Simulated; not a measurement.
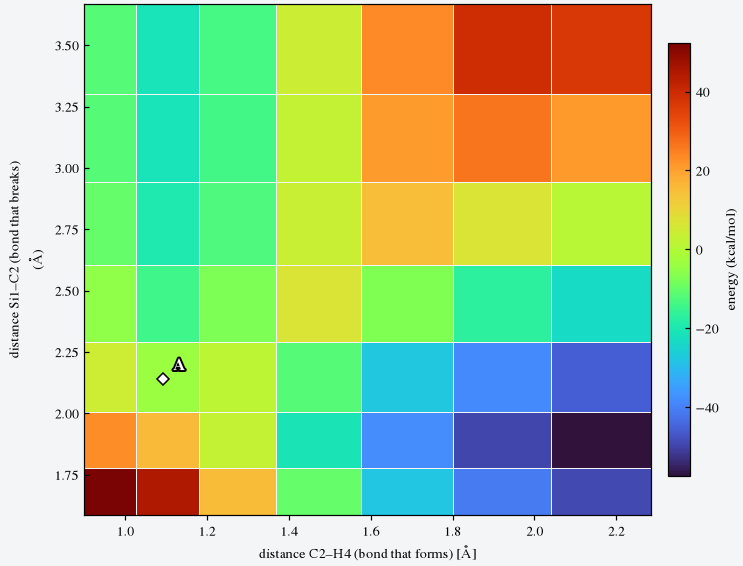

The reacting system CH₄Cl₂OSi (fragments CH₄Cl₂OSi where the first distance is long, Cl₂OSi + CH₄ where the second is long). First axis: distance C2–H4 (bond that forms). Second axis: distance Si1–C2 (bond that breaks). Relaxed at each point: all other coordinates. Grid: 7 × 7 points. Points are written as (first, second). Energies: kcal/mol, counted from a guessed transition structure relaxed with its forming and breaking bonds held. Energies and slopes of some neighbouring points disagree (a jump in structure or state, or too coarse a mesh). The reference is spin-restricted, so regions where a bond is pulled apart into radicals lie too high. Computed with an electronic-structure code, RKS B3LYP-D4/def2-SVP.

In the figure: one coloured cell a grid point, the point A.

Question: Is A at rest? If not, where is it pushed?

Answer: A, at (1.091 Å, 2.139 Å), is not a stationary point. The computed force is 10 kcal/mol for each Å towards larger values of the first coordinate and 49 kcal/mol for each Å towards larger values of the second coordinate.

The run behind this (9 atoms in its input) took 27 min on one thread of Arm Neoverse V2. Launch command: `dft run input.yaml --threads 1 --pin off --max-ram 2560MiB --backend cpu --events-out ev --progress --plain --runs-dir out`. The host was shared, so the time is rough. The program was a development build.
